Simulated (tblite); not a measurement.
# CH5FSSn (SMILES [CH3][SnH]([F])[SH]): GFN1-xTB

What is the energy difference between two shapes of CH5FSSn at GFN1-xTB? 

Program for the calculation: tblite 0.8.0.

31 further runs of the same task are left out: 31 set aside as unsound or not needed.

**1. Starting point**

The species is CH5FSSn (9 atoms), meant as a singlet with charge 0. As SMILES, `[CH3][SnH]([F])[SH]`. Geometry: optimised at GFN1-xTB. This is one conformer, not always the lowest.

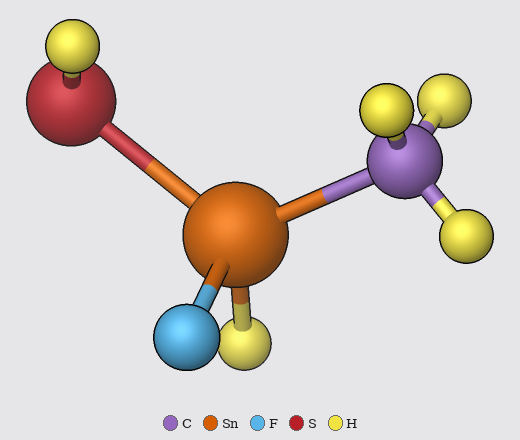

The structure, seen from a chosen angle (carbon purple, tin orange, fluorine blue, sulfur red, hydrogen yellow).

**2. The harmonic vibrations at GFN1-xTB**

molecule.xyz

```xyz
9
start geometry
C     -0.068034     0.698573    -1.251328
Sn     0.284995    -0.727892     0.328573
F      1.941849    -0.053100     1.039745
S     -1.243959    -0.875945     2.117142
H     -0.984403     0.432756    -1.760590
H     -0.152641     1.691370    -0.831283
H      0.765111     0.657908    -1.939650
H      0.798678    -2.280534    -0.103915
H     -1.253196     0.410464     2.384307
```

calc.py

```python
# GFN1-xTB harmonic vibrations
import json
import numpy as np
from tblite.interface import Calculator
from tblite.interface import symbols_to_numbers
from ase.data import atomic_masses

symbols = list(map(str, np.loadtxt("molecule.xyz", skiprows=2, usecols=0, dtype=str, ndmin=1)))
numbers = np.array(symbols_to_numbers(symbols))
positions = np.loadtxt("molecule.xyz", skiprows=2, usecols=(1, 2, 3), ndmin=2) / 0.5291772

xtb = Calculator("GFN1-xTB", numbers, positions, charge=0, uhf=0)
xtb.set("verbosity", 0)
xtb.set("accuracy", 0.01)
wfn = xtb.singlepoint()
h = 0.005  # bohr
n = positions.size
H, D = np.zeros((n, n)), np.zeros((n, 3))
for a in range(n):
    g, d = [], []
    for sign in (1, -1):
        x = positions.ravel().copy()
        x[a] += sign * h
        xtb.update(x.reshape(-1, 3))
        y = xtb.singlepoint()
        g.append(y.get('gradient').ravel())
        d.append(y.get('dipole'))
    H[a], D[a] = (g[0] - g[1]) / (2 * h), (d[0] - d[1]) / (2 * h)
mass = np.repeat(atomic_masses[numbers], 3)
H = (H + H.T) / 2 / np.sqrt(np.outer(mass, mass))
# project out translations and rotations
com = positions - atomic_masses[numbers] @ positions / atomic_masses[numbers].sum()
T = [np.tile(v, len(numbers)) for v in np.eye(3)] + [np.cross(com, v).ravel() for v in np.eye(3)]
U, sv, _ = np.linalg.svd((np.array(T) * np.sqrt(mass)).T)
Q = U[:, (sv > 1e-3 * sv.max()).sum():]
w, V = np.linalg.eigh(Q.T @ H @ Q)
freq = np.sign(w) * np.sqrt(np.abs(w)) * 5140.487
inten = (((Q @ V).T / np.sqrt(mass)) @ D) ** 2
inten = inten.sum(axis=1) * 974.88
print(f"E = {wfn.get('energy'):.8f} Eh, max gradient {np.abs(wfn.get('gradient')).max():.2e} Eh/bohr")
print("mode   frequency/cm^-1   IR/(km/mol)")
for i, (v, s) in enumerate(zip(freq, inten), 1):
    print(f"{i:4d} {v:14.2f} {s:14.3f}")
zpe = freq[freq > 0].sum() / 2 / 219474.63
print(f"imaginary modes: {(freq < -10).sum()}, zero-point energy {zpe:.6f} Eh = {zpe * 2625.4996:.4f} kJ/mol")
out = {k: np.asarray(wfn.get(k)).tolist() for k in ("energy", "gradient", "charges", "dipole", "orbital-energies", "orbital-occupations")}
out.update(symbols=symbols, positions=(positions * 0.529177210903).tolist(), frequencies=freq.tolist(), intensities=inten.tolist(), zpe=zpe)
json.dump(out, open("results.json", "w"))
```

On the command line:

```console
python calc.py
```

What it wrote:

```text
E = -16.16745261 Eh, max gradient 2.76e-05 Eh/bohr
mode   frequency/cm^-1   IR/(km/mol)
   1          37.33          0.070
   2          73.67         15.130
   3         107.63         11.296
   4         124.67         12.659
   5         136.27         37.047
   6         374.55         23.104
   7         454.29        111.716
   8         472.85         24.154
   9         487.65         51.060
  10         510.30        117.906
  11         691.47         67.962
  12         725.04        100.105
  13         735.71        136.505
  14        1220.10          4.111
  15        1425.13          8.961
  16        1429.29          3.933
  17        1794.68        672.658
  18        2694.66        152.368
  19        3087.35         13.973
  20        3146.09          6.657
  21        3146.89          5.444
imaginary modes: 0, zero-point energy 0.052115 Eh = 136.8267 kJ/mol
```

Wall time 0.85 s (1 thread of Intel Xeon at 2.70GHz, shared host).

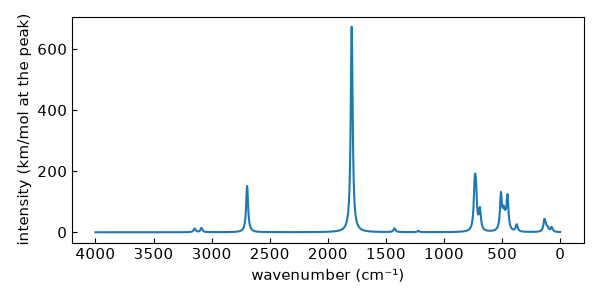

Harmonic infrared spectrum, unscaled, lines broadened by 10 cm⁻¹.

**3. The distorted shape: energy and forces at GFN1-xTB**

script.py

```python
import json
import numpy as np
from ase import Atoms
from ase.units import Bohr
from tblite.ase import TBLite
from ase.units import kcal, mol as mol_
from ase.units import Debye

system = Atoms(["C", "Sn", "F", "S", "H", "H", "H", "H", "H"], positions=Bohr * np.array([
    [-0.497363, 2.792386, -1.768045],
    [0.461862, 0.093479, 1.035553],
    [3.587091, 1.364509, 2.417132],
    [-2.522771, -0.031810, 4.416651],
    [-2.306209, 2.307104, -2.624469],
    [-0.626242, 4.646963, -0.882708],
    [0.970955, 2.826779, -3.211796],
    [1.446018, -4.446337, -0.261538],
    [-2.970636, 2.465085, 4.305913],
]))
start = system.get_positions()

system.calc = TBLite(
    method="GFN1-xTB",
    charge=0,
    accuracy=0.1,
    spin_polarization=1.0,
    verbosity=0,
)
print(f"Potential energy: {system.get_potential_energy() / (kcal / mol_):.6f} kcal/mol")
print(f"Dipole: {np.linalg.norm(system.get_dipole_moment()) / Debye:.4f} D")
print("Charges:", np.round(system.get_charges(), 4))
print("Forces (eV/angstrom):")
for a, F in zip(system, system.get_forces()):
    print(f"{a.symbol:<2} {F[0]:11.6f} {F[1]:11.6f} {F[2]:11.6f}")
json.dump(dict(energy=system.get_potential_energy(), forces=system.get_forces().tolist(), dipole=system.get_dipole_moment().tolist(), charges=system.get_charges().tolist(),
               symbols=system.get_chemical_symbols(), start=start.tolist(), final=system.positions.tolist()), open("results.json", "w"))
```

On the command line:

```console
python script.py
```

What it wrote:

```text
Potential energy: -10100.200895 kcal/mol
Dipole: 5.1500 D
Charges: [-0.1023  0.3927 -0.3485 -0.1646  0.0405  0.052   0.053  -0.0595  0.1367]
Forces (eV/angstrom):
C    -0.162290    1.028346   -1.111954
Sn    0.489837   -3.234515    0.008850
F     0.131898    0.120141   -0.000052
S    -0.182708    0.632545    0.090772
H     0.256785   -0.021264    0.166153
H     0.033225   -0.258344   -0.023486
H    -0.208736   -0.001105    0.164236
H    -0.480931    2.374794    0.657751
H     0.122919   -0.640598    0.047731
```

Wall time 0.35 s (1 thread of Intel Xeon at 2.70GHz, shared host).

**4. What came out**

Level: GFN1-xTB.

| quantity | value |
| --- | --- |
| first shape: total energy | -16.16745 Eh |
| first shape: dipole moment | 4.29 D |
| first shape: HOMO energy | -11.65 eV |
| first shape: LUMO energy | -7.34 eV |
| first shape: HOMO–LUMO gap | 4.31 eV |
| first shape: largest force on an atom | 0.002 eV/Å |
| first shape: lowest harmonic wavenumber | 37 cm⁻¹ |
| first shape: highest harmonic wavenumber | 3147 cm⁻¹ |
| first shape: zero-point energy | 136.8 kJ/mol |
| distorted shape: total energy | -16.09569 Eh |
| distorted shape: dipole moment | 5.15 D |
| distorted shape: largest force on an atom | 3.271 eV/Å |
| energy change with the atoms displaced | 1.953 eV |

**Reading.** With the atoms displaced the energy rises by 1.95 eV (188 kJ/mol). All 21 modes (first shape) are real, so the shape is a minimum at this level.
